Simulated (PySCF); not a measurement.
# CH6N2O2Si2: runs on many settings

Aim: see how CH6N2O2Si2 (`O=C(O)[SiH]1N[SiH2]N1`) answers to the choice of functional, basis, grid and SCF options, and what happens with inputs that are wrong on purpose.

Programs: PySCF 2.14.0, with density-fitted response routines of our own. Each step states its level of theory. These are calculated values for one molecule in the gas phase, unless marked as measured. Atoms count from 0, in the outputs and in this text.

### 1 The starting structure

13 atoms, charge 0, multiplicity 1; geometry from: GFN2-xTB.

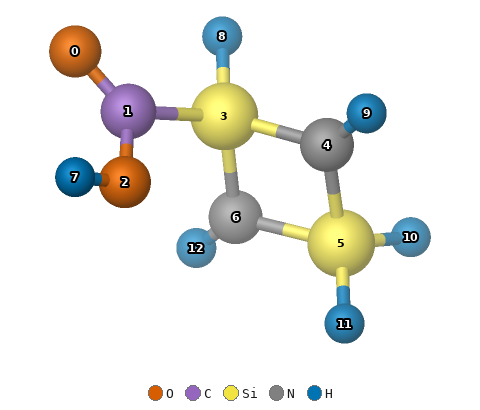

The starting geometry (oxygen orange, carbon purple, silicon yellow, nitrogen grey, hydrogen blue), atoms numbered.

### 2 Indirect couplings: B97-D/6-31++G**

What the job is given:

```
{"job": {"kind": "j", "xc": "B97-D", "basis": "6-31++G**", "scf": {"conv": 1e-06}}, "charge": 0, "multiplicity": 1}
O      2.730585     1.198832    -0.885176
C      1.823061     0.431063    -0.677995
O      1.865049    -0.835158    -1.097048
Si     0.214316     0.871343     0.253800
N     -1.248847     0.357092    -0.524936
Si    -1.777542    -0.730293     0.731190
N     -0.264467    -0.273173     1.467197
H      2.698275    -1.019585    -1.566548
H      0.271390     2.270151     0.665099
H     -1.677020     0.633741    -1.387670
H     -2.941939    -0.239480     1.461050
H     -1.853899    -2.128667     0.326874
H      0.156649    -0.535381     2.337844
```

With the program's defaults for keys left out, this is: B97-D/6-31++G** indirect spin-spin coupling, non-relativistic, gas phase.

Launch:

```sh
$ OMP_NUM_THREADS=1 python probes_run.py task.json out
```

The driver reads the jobs from task.json and runs them one after another.

Standard output:

```text
final grid: 111696 points
cycle   1  E = -880.1932752176  dE =  1.181e+00  |g| = 1.210e+00  |ddm| = 4.660e+00
cycle   2  E = -878.8123011316  dE =  1.381e+00  |g| = 2.709e+00  |ddm| = 6.481e+00
cycle   3  E = -880.4107487206  dE = -1.598e+00  |g| = 6.390e-01  |ddm| = 5.359e+00
cycle   4  E = -880.4894503332  dE = -7.870e-02  |g| = 1.835e-01  |ddm| = 7.651e-01
cycle   5  E = -880.4959606084  dE = -6.510e-03  |g| = 4.011e-02  |ddm| = 2.761e-01
cycle   6  E = -880.4963407374  dE = -3.801e-04  |g| = 1.764e-02  |ddm| = 1.055e-01
cycle   7  E = -880.4964095997  dE = -6.886e-05  |g| = 4.992e-03  |ddm| = 3.704e-02
cycle   8  E = -880.4964145987  dE = -4.999e-06  |g| = 1.735e-03  |ddm| = 8.946e-03
cycle   9  E = -880.4964153077  dE = -7.090e-07  |g| = 2.329e-04  |ddm| = 3.648e-03
converged SCF energy = -880.4964153077

Indirect spin-spin couplings (Hz)
  i      j    bonds     total        FC       PSO       DSO        SD
  0 O    1 C    1     15.015     2.286    12.850    -0.121         -
  0 O    3 Si   2      8.792     6.152     1.740    -0.007     0.907
  0 O    4 N    3      0.174     0.255    -0.032    -0.014    -0.036
  0 O    6 N    3      0.176     0.258    -0.033    -0.014    -0.035
  0 O    7 H    3      1.188    -1.397     2.567     0.018         -
  0 O    8 H    3      0.288     0.328    -0.028    -0.011         -
  0 O    9 H    4      0.155     0.067    -0.033     0.121         -
  0 O   12 H    4      0.156     0.067    -0.033     0.121         -
  1 C    2 O    1     31.587    25.812     5.937    -0.162         -
  1 C    3 Si   1   -114.808  -113.937     0.362    -0.191    -1.041
  1 C    4 N    2     -1.409    -1.420     0.045    -0.013    -0.021
  1 C    5 Si   3     -1.598    -1.614    -0.019     0.025     0.010
  1 C    6 N    2     -1.430    -1.441     0.045    -0.013    -0.022
  1 C    7 H    2     -6.980    -5.426    -1.048    -0.506         -
  1 C    8 H    2     26.706    26.795    -0.118     0.029         -
  1 C    9 H    3     -0.704    -0.707     0.041    -0.039         -
  1 C   10 H    4      3.232     3.425     0.091    -0.283         -
  1 C   11 H    4     -0.534    -0.462     0.002    -0.073         -
  1 C   12 H    3     -0.707    -0.708     0.042    -0.040         -
  2 O    3 Si   2     28.488    28.121     0.368     0.012    -0.012
  2 O    4 N    3     -0.125    -0.103    -0.011     0.006    -0.017
  2 O    5 Si   4      0.451     0.527    -0.066    -0.002    -0.008
  2 O    6 N    3     -0.123    -0.102    -0.011     0.006    -0.016
  2 O    7 H    1    -77.000   -68.298    -8.242    -0.460         -
  2 O    8 H    3     -6.273    -6.374    -0.137     0.238         -
  3 Si   4 N    1     21.569    23.050    -1.694     0.061     0.152
  3 Si   5 Si   2     -0.246    -0.089    -0.444    -0.001     0.288
  3 Si   6 N    1     21.560    23.042    -1.696     0.061     0.152
  3 Si   7 H    3    -10.151   -10.112    -0.366     0.415    -0.088
  3 Si   8 H    1   -238.583  -238.323     1.034    -0.466    -0.829
  3 Si   9 H    2     -2.962    -3.414     0.365     0.352    -0.264
  3 Si  10 H    3     -1.553    -1.949     0.099     0.238     0.058
  3 Si  11 H    3     -2.274    -2.703     0.088     0.281     0.061
  3 Si  12 H    2     -2.938    -3.392     0.366     0.352    -0.264
  4 N    5 Si   1     21.895    23.044    -1.406     0.053     0.203
  4 N    6 N    2      4.771     4.890    -0.138     0.010     0.010
  4 N    8 H    2     -2.462    -2.567     0.013     0.104    -0.012
  4 N    9 H    1    -80.941   -77.512    -2.402    -0.463    -0.564
  4 N   10 H    2     -1.839    -1.913    -0.005     0.094    -0.015
  4 N   11 H    2     -1.903    -1.976    -0.009     0.099    -0.017
  4 N   12 H    3     -8.562    -8.706    -0.147     0.280     0.012
  5 Si   6 N    1     21.896    23.046    -1.406     0.053     0.203
  5 Si   8 H    3     -1.751    -2.177     0.089     0.284     0.053
  5 Si   9 H    2     -2.661    -3.036     0.251     0.398    -0.273
  5 Si  10 H    1   -218.727  -218.501     0.914    -0.348    -0.791
  5 Si  11 H    1   -222.381  -222.140     0.923    -0.349    -0.815
  5 Si  12 H    2     -2.678    -3.054     0.250     0.398    -0.273
  6 N    8 H    2     -2.435    -2.540     0.012     0.105    -0.012
  6 N    9 H    3     -8.554    -8.698    -0.147     0.280     0.012
  6 N   10 H    2     -1.831    -1.905    -0.004     0.094    -0.015
  6 N   11 H    2     -1.923    -1.996    -0.009     0.099    -0.017
  6 N   12 H    1    -80.909   -77.480    -2.402    -0.463    -0.564
  7 H    8 H    4      2.410     3.292     1.099    -1.982         -
  7 H    9 H    5     -0.381     0.026     0.887    -1.295         -
  7 H   10 H    6     -0.641     0.060     0.722    -1.423         -
  7 H   11 H    6     -0.222    -0.006     0.551    -0.768         -
  7 H   12 H    5     -0.384     0.026     0.891    -1.301         -
  8 H    9 H    3     -1.374    -0.727     0.638    -1.285         -
  8 H   10 H    4     -1.014    -0.608     0.197    -0.602         -
  8 H   11 H    4      2.366     3.683     0.646    -1.962         -
  8 H   12 H    3     -1.367    -0.723     0.633    -1.277         -
  9 H   10 H    3     -1.321    -0.687     0.709    -1.343         -
  9 H   11 H    3     -1.361    -0.713     0.696    -1.345         -
  9 H   12 H    4      7.896     9.085     1.864    -3.053         -
 10 H   11 H    2     31.106    32.943     0.536    -2.373         -
 10 H   12 H    3     -1.305    -0.678     0.702    -1.330         -
 11 H   12 H    3     -1.373    -0.718     0.703    -1.358         -
```

Wall time 34 s (1 thread of Arm Neoverse V1, shared host); peak memory 0.56 GiB.

The basis is not made for couplings: without tight functions at the nuclei these values are rough.

A choice of the couplings up to four bonds, sorted by the number of bonds, with means over like pairs; isotopes 13C, 1H, 15N, 17O, 29Si:

```
   pair  bonds  J (Hz)  Fermi contact (Hz)  dihedral (°)
 Si3–H8      1  -238.6              -238.3             –
Si5–H11      1  -222.4              -222.1             –
Si5–H10      1  -218.7              -218.5             –
 C1–Si3      1  -114.8              -113.9             –
  N4–H9      1   -80.9               -77.5             –
  O2–H7      1   -77.0               -68.3             –
  C1–O2      1    31.6                25.8             –
 N4–Si5      1    21.9                23.0             –
 Si3–N4      1    21.6                23.0             –
H10–H11      2    31.1                32.9             –
 O2–Si3      2    28.5                28.1             –
  C1–H8      2    26.7                26.8             –
 O0–Si3      2     8.8                 6.2             –
  C1–H7      2    -7.0                -5.4             –
  N4–N6      2     4.8                 4.9             –
 Si3–H9      2    -3.0                -3.4             –
 Si5–H9      2    -2.7                -3.0             –
  N4–H8      2    -2.4                -2.6             –
 Si3–H7      3   -10.2               -10.1           180
 N4–H12      3    -8.6                -8.7             –
  O2–H8      3    -6.3                -6.4          -180
Si3–H11      3    -2.3                -2.7             –
 Si5–H8      3    -1.8                -2.2             –
 C1–Si5      3    -1.6                -1.6             –
Si3–H10      3    -1.6                -1.9             –
  H8–H9      3    -1.4                -0.7            63
 H9–H11      3    -1.4                -0.7            67
 H9–H12      4     7.9                 9.1             –
 C1–H10      4     3.2                 3.4             –
  H7–H8      4     2.4                 3.3             –
 H8–H11      4     2.4                 3.7             –
 H8–H10      4    -1.0                -0.6             –
```

The spin-dipole term was solved for some atoms only; pairs without it lack that part.

The response was solved for the nuclei of C, H, N, Si alone, so couplings that need other nuclei can be missing.

Quadrupole couplings from the field gradients of the same density:

```
atom  isotope  eQq/h (MHz)     η
  O2      17O       -8.766  0.34
  O0      17O        8.587  0.14
  N4      14N       -3.381  0.32
  N6      14N       -3.380  0.32
```

### 3 Nuclear shieldings: HF/pcSseg-1

Same as in step 2 but for these lines:

```diff
@@ -1,2 +1,2 @@
-{"job": {"kind": "j", "xc": "B97-D", "basis": "6-31++G**", "scf": {"conv": 1e-06}}, "charge": 0, "multiplicity": 1}
+{"job": {"kind": "nmr", "xc": "HF", "basis": "pcSseg-1", "pop": false, "scf": {"aux": "def2-qzvpp-jkfit", "damp": 0.1}}, "charge": 0, "multiplicity": 1}
 O      2.730585     1.198832    -0.885176
```

Method: GIAO HF/pcSseg-1 NMR shielding, non-relativistic, gas phase.

Standard output:

```text
damping 0.10 in the first 6 cycles
final grid: 111696 points
cycle   1  E = -877.6971187279  dE =  1.407e+00  |g| = 8.702e-01  |ddm| = 3.417e+00
cycle   2  E = -877.8330325004  dE = -1.359e-01  |g| = 4.781e-01  |ddm| = 7.848e-01
cycle   3  E = -877.8633513775  dE = -3.032e-02  |g| = 2.811e-01  |ddm| = 4.251e-01
cycle   4  E = -877.8723374148  dE = -8.986e-03  |g| = 1.749e-01  |ddm| = 2.212e-01
cycle   5  E = -877.8755352617  dE = -3.198e-03  |g| = 1.098e-01  |ddm| = 1.468e-01
cycle   6  E = -877.8762099116  dE = -6.746e-04  |g| = 9.272e-02  |ddm| = 9.681e-02
cycle   7  E = -877.8766527210  dE = -4.428e-04  |g| = 7.668e-02  |ddm| = 8.427e-02
cycle   8  E = -877.8776399590  dE = -9.872e-04  |g| = 2.679e-03  |ddm| = 3.722e-02
cycle   9  E = -877.8776430057  dE = -3.047e-06  |g| = 1.468e-03  |ddm| = 2.656e-03
cycle  10  E = -877.8776449355  dE = -1.930e-06  |g| = 3.474e-04  |ddm| = 3.723e-03
cycle  11  E = -877.8776450066  dE = -7.114e-08  |g| = 5.551e-05  |ddm| = 7.027e-04
cycle  12  E = -877.8776450087  dE = -2.125e-09  |g| = 1.516e-05  |ddm| = 1.220e-04
cycle  13  E = -877.8776450088  dE = -9.504e-11  |g| = 5.021e-06  |ddm| = 2.360e-05
converged SCF energy = -877.8776450088

GIAO shielding tensors (ppm)
atom      isotropic    diamagn.    paramagn.     s11        s22        s33       span
  0 O     -175.603     399.774    -575.377   -546.806   -282.742    302.740    849.545
  1 C        1.085     253.637    -252.552   -124.494     29.993     97.756    222.251
  2 O      139.805     394.211    -254.406    -38.962    182.545    275.832    314.794
  3 Si     422.780     875.117    -452.337    391.459    419.124    457.758     66.299
  4 N      259.202     327.963     -68.761    218.287    261.280    298.040     79.753
  5 Si     413.828     876.266    -462.439    399.163    408.541    433.779     34.616
  6 N      259.196     327.918     -68.722    218.296    261.241    298.052     79.755
  7 H       25.267      29.364      -4.097     19.774     21.502     34.526     14.751
  8 H       27.141      28.371      -1.230     23.229     25.105     33.089      9.860
  9 H       32.085      32.744      -0.659     24.381     25.818     46.057     21.676
 10 H       27.107      28.751      -1.644     23.866     24.278     33.175      9.309
 11 H       27.051      29.576      -2.525     23.676     24.430     33.048      9.372
 12 H       32.086      32.461      -0.375     24.379     25.817     46.063     21.684
```

It took 14 s on 1 thread of Arm Neoverse V1, shared host; peak memory 0.71 GiB.

Shifts follow as δ = σ(reference) − σ, with reference shieldings (ppm) from runs at the same level and on the same kind of geometry: ¹H TMS 32.15, ¹³C TMS 193.4, ²⁹Si TMS 393.3, ¹⁵N NH3 267.6, ¹⁷O H2O 334.7. The references are single molecules in the gas phase, so shifts against H2O, NH3, PH3, H3PO4 or CFCl3 are not on the usual liquid scales and can be off by tens of ppm. Atoms listed in one row are averaged.

```
  atoms                                                   environment  σ (ppm)  δ (ppm)
     C1                                               carbonyl carbon      1.1    192.3
     H7                           hydrogen on an acid hydroxyl oxygen    25.27     6.88
    H11     hydrogen on a silicon bonded to 2 N, in a 4-membered ring    27.05     5.10
    H10     hydrogen on a silicon bonded to 2 N, in a 4-membered ring    27.11     5.04
     H8  hydrogen on a silicon bonded to C, 2 N, in a 4-membered ring    27.14     5.01
H9, H12   hydrogen on a nitrogen bonded to 2 Si, in a 4-membered ring    32.09     0.07
     O0                                               carbonyl oxygen   -175.6    510.3
     O2                                          acid hydroxyl oxygen    139.8    194.9
    Si5              silicon bonded to 2 N, 2 H, in a 4-membered ring    413.8    -20.5
    Si3             silicon bonded to C, 2 N, H, in a 4-membered ring    422.8    -29.5
 N4, N6              nitrogen bonded to 2 Si, H, in a 4-membered ring    259.2      8.4
```

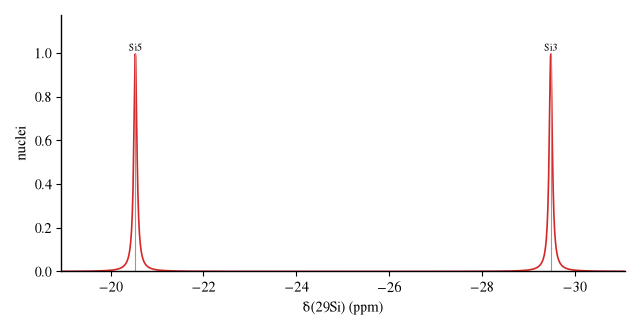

²⁹Si lines at the computed shifts, without couplings. Lines are broadened to a width of 0.08 ppm (Lorentzian).

Ring of atoms Si3, N4, Si5, N6: NICS(0) -8.8, NICS(1) -1.8, NICS(1)zz -1.1 ppm (means of both faces).

Orbitals, density, ELF and potential are computed afterwards from the orbital file.

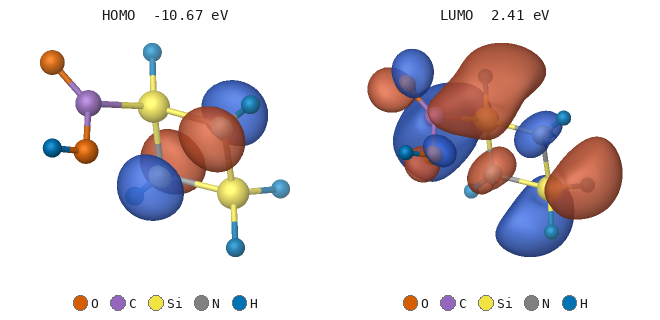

Frontier orbitals at HF/pcSseg-1; each surface holds 70 % of the orbital's density, blue and red mark the sign.

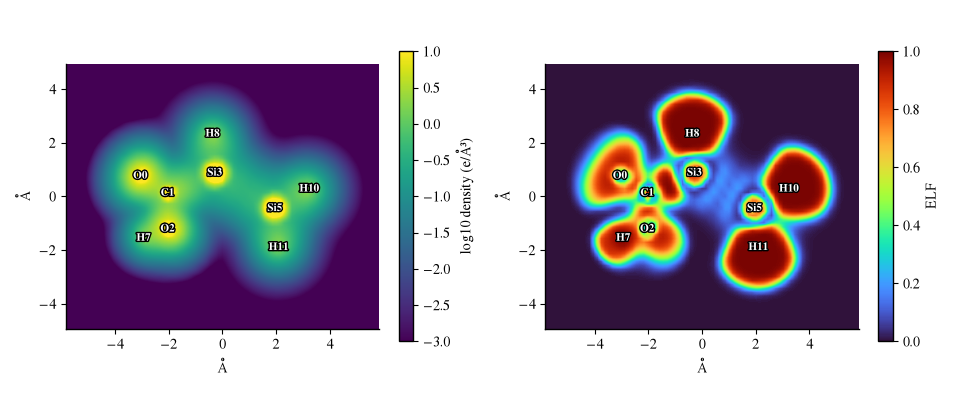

Density (left) and ELF (right) in a plane through or near 9 of the atoms.

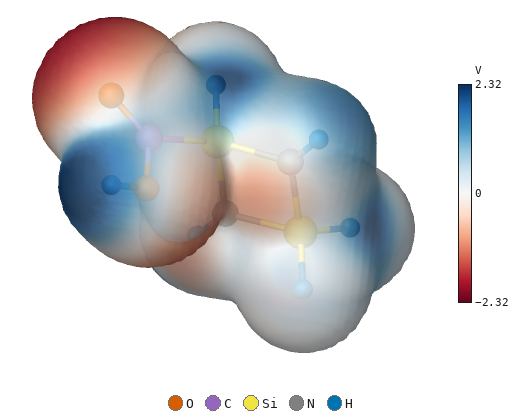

The potential that a unit positive charge feels on the 0.002 e/bohr³ surface, from -1.84 V near O0 to 2.32 V near H7.

(Part 1 of 2 ends here.)
